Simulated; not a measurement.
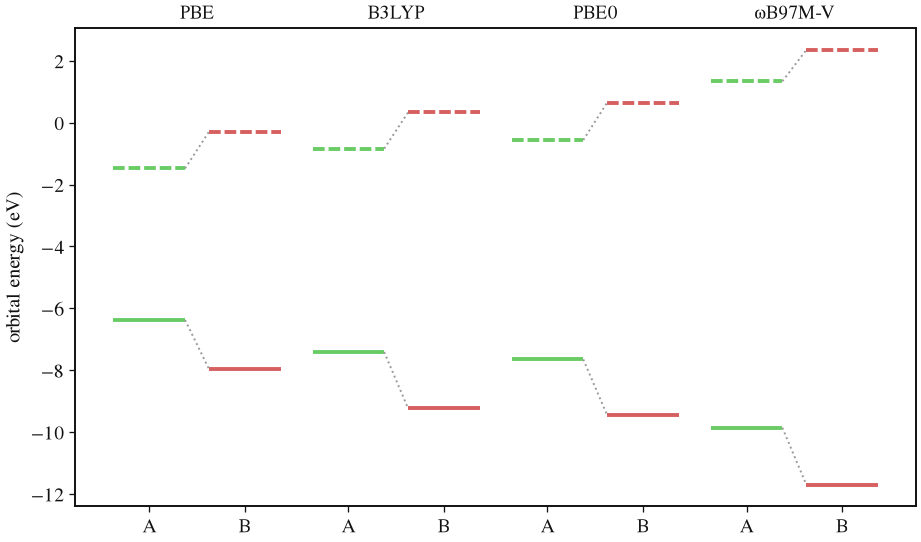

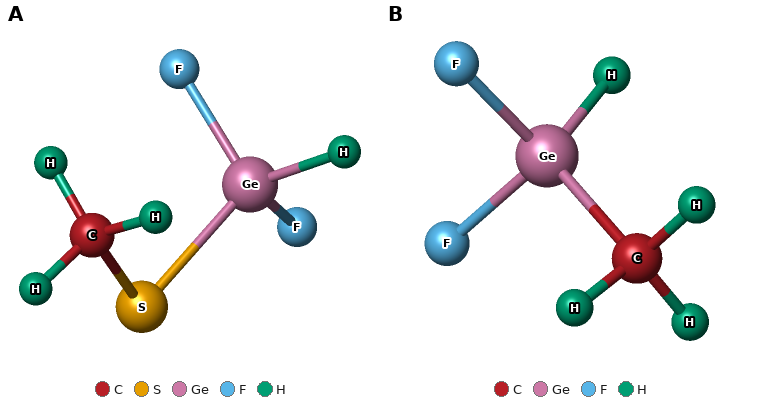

One change: A, CH₄F₂GeS (SMILES C[S][GeH]([F])[F]), becomes B, CH₄F₂Ge (SMILES [CH3][GeH]([F])[F]). CH₃S (bound through S) on Ge is replaced by CH₃. HOMO (solid) and LUMO (dashed) computed in def2-TZVPP at PBE0-D4/def2-TZVP geometries, both minima by their frequencies, gas phase. Empty levels above zero depend strongly on the basis.

What does the change do to HOMO and LUMO?

PBE: the HOMO falls by 1.58 eV, the LUMO rises by 1.18 eV, and the separation goes from 4.90 to 7.67 eV. B3LYP: the HOMO falls by 1.82 eV, the LUMO rises by 1.17 eV, and the separation goes from 6.57 to 9.57 eV. PBE0: the HOMO falls by 1.80 eV, the LUMO rises by 1.21 eV, and the separation goes from 7.09 to 10.11 eV. ωB97M-V: the HOMO falls by 1.84 eV, the LUMO rises by 1.01 eV, and the separation goes from 11.20 to 14.05 eV.

Do the functionals agree on the effect?

They agree on the direction for both levels; the HOMO shift lies between −1.84 and −1.58 eV and the LUMO shift between 1.01 and 1.21 eV, while the separations themselves differ by up to 6.4 eV between functionals.

Known limits of this run: one conformer of each flexible molecule.
